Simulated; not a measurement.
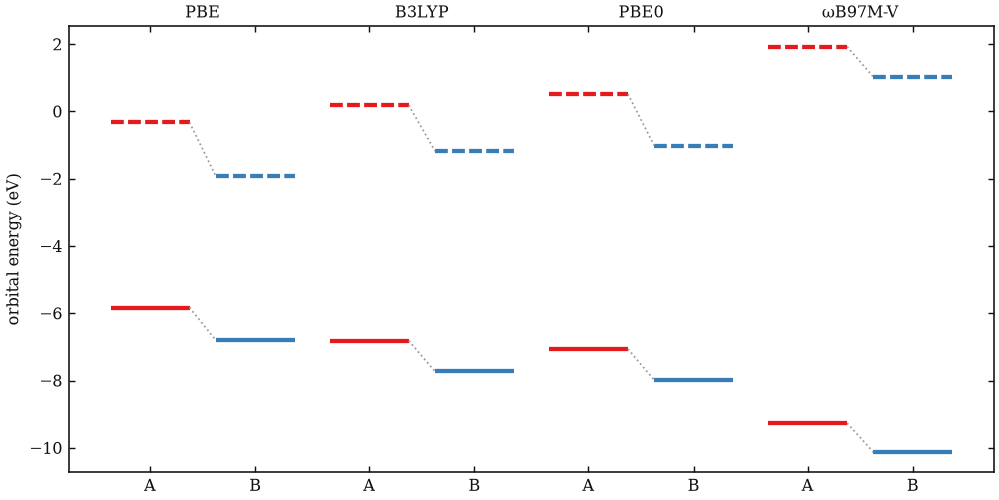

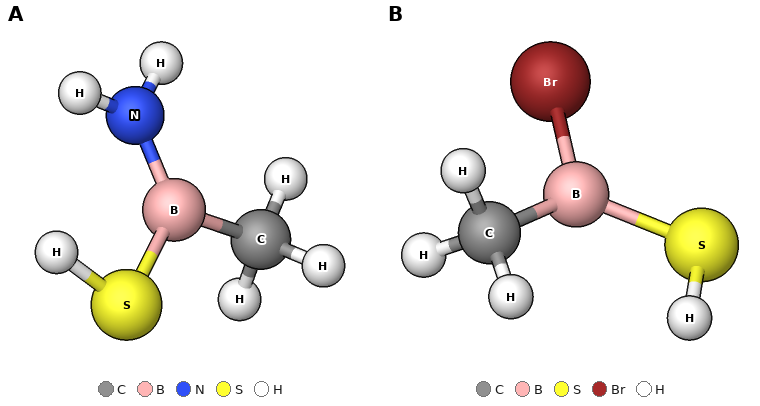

One change: A, CH₆BNS (SMILES CB(N)S), becomes B, CH₄BBrS (SMILES CB(S)Br). NH₂ on B is replaced by Br. HOMO (solid) and LUMO (dashed) computed in def2-TZVPP at PBE0-D4/def2-TZVP geometries, both minima by their frequencies, gas phase. Empty levels above zero depend strongly on the basis.

What does the change do to HOMO and LUMO?

PBE: the HOMO falls by 0.97 eV, the LUMO falls by 1.59 eV, and the separation goes from 5.50 to 4.88 eV. B3LYP: the HOMO falls by 0.91 eV, the LUMO falls by 1.36 eV, and the separation goes from 7.00 to 6.55 eV. PBE0: the HOMO falls by 0.92 eV, the LUMO falls by 1.53 eV, and the separation goes from 7.58 to 6.97 eV. ωB97M-V: the HOMO falls by 0.86 eV, the LUMO falls by 0.91 eV, and the separation goes from 11.19 to 11.15 eV.

Do the functionals agree on the effect?

They agree on the direction for both levels; the HOMO shift lies between −0.97 and −0.86 eV and the LUMO shift between −1.59 and −0.91 eV, while the separations themselves differ by up to 6.3 eV between functionals.
